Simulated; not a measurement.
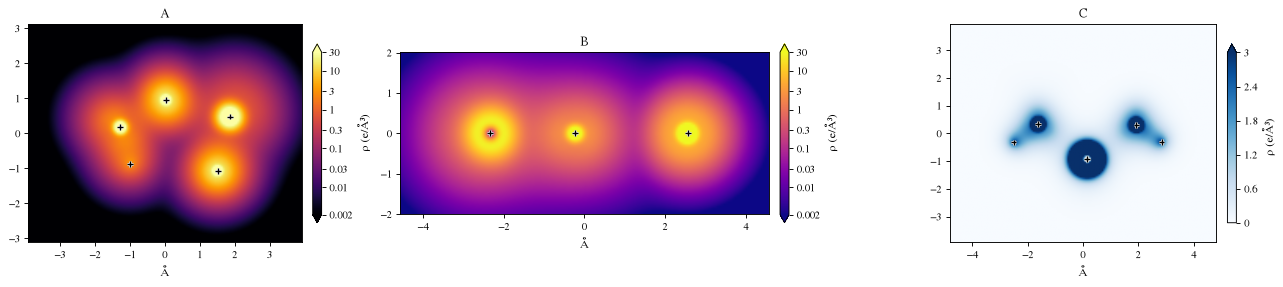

The electron density of 3 systems, each on a plane through atoms (crosses mark nuclei in the plane).

The calculation used isolated molecule in a Gaussian basis; Kohn-Sham density functional theory, functional PBE0.

System 1: C3H10Sn (SMILES C[CH2][SnH2][CH3]), the plane of atoms Sn4, C3 and H14. Geometry: B3LYP-D3(BJ)/def2-SVP; core potentials replace the inner electrons of Sn.

```yaml
atoms:
  - { symbol: C, position_ang: [-2.6896, -1.0133, -0.3579] }
  - { symbol: C, position_ang: [-1.2124, -0.6751, -0.5672] }
  - { symbol: C, position_ang: [-2.0094, 2.4925, -1.9635] }
  - { symbol: Sn, position_ang: [-0.7995, 1.4665, -0.4787] }
  - { symbol: H, position_ang: [-3.3304, -0.5383, -1.1193] }
  - { symbol: H, position_ang: [-2.8708, -2.1006, -0.4152] }
  - { symbol: H, position_ang: [-3.0510, -0.6756, 0.6276] }
  - { symbol: H, position_ang: [-0.5806, -1.1652, 0.1909] }
  - { symbol: H, position_ang: [-0.8597, -1.0295, -1.5495] }
  - { symbol: H, position_ang: [0.8744, 1.7725, -0.7757] }
  - { symbol: H, position_ang: [-1.2001, 2.0624, 1.0937] }
  - { symbol: H, position_ang: [-3.0750, 2.2950, -1.7762] }
  - { symbol: H, position_ang: [-1.7513, 2.1321, -2.9701] }
  - { symbol: H, position_ang: [-1.8350, 3.5770, -1.9170] }
```

System 2: CKSn (SMILES [K][C]#[Sn+]) (charge +1, triplet), a plane that holds the molecular axis. Geometry: PBE0-D3(BJ)/def2-SVP; core potentials replace the inner electrons of Sn.

```json
{"atom": "C", "x (Å)": "0.0000", "y (Å)": "0.0000", "z (Å)": "-0.2309"}
{"atom": "K", "x (Å)": "0.0000", "y (Å)": "0.0000", "z (Å)": "2.5643"}
{"atom": "Sn", "x (Å)": "0.0000", "y (Å)": "0.0000", "z (Å)": "-2.3334"}
```

System 3: CH3F2Si (charge +1), the plane of atoms F2, Si4 and F3. Geometry: B3LYP/6-31G*.

```yaml
atoms:
  - { symbol: C, position_ang: [1.1062, 0.3900, -0.7379] }
  - { symbol: F, position_ang: [1.5488, -0.8022, 0.1035] }
  - { symbol: F, position_ang: [-0.4841, -0.7999, 1.5918] }
  - { symbol: Si, position_ang: [0.7970, -1.7402, 1.5713] }
  - { symbol: H, position_ang: [0.1463, 0.6918, -0.3282] }
  - { symbol: H, position_ang: [1.0582, -0.0195, -1.7434] }
  - { symbol: H, position_ang: [1.9062, 1.1101, -0.5884] }
```

Q: Match each panel to its system.

A: Panel A is system 3, CH3F2Si: the plane holds C, F, Si and H. Si–F (1.59 Å): ρ at the midpoint is about 1.2 e/Å³. Panel B is system 2, CKSn: the plane holds C, K and Sn. C–Sn (2.10 Å): the density is about 0.78 e/Å³ at the midpoint. Panel C is system 1, C3H10Sn: the plane holds C, Sn and H. C–Sn (2.17 Å): ρ at the midpoint is about 0.68 e/Å³.

Time and hardware: 3 timed runs behind this (inputs of 3 to 14 atoms) took 9.3 to 53 s of wall time each, on 1 to 2 threads of Arm Neoverse N1 or Arm Neoverse V2. Launch command of the longest: `dft run input.yaml --threads 1 --pin off --max-ram 2610MiB --events-out events.jsonl --progress --plain --runs-dir runs`. The hosts were shared, so the times are rough. The program was a development build.
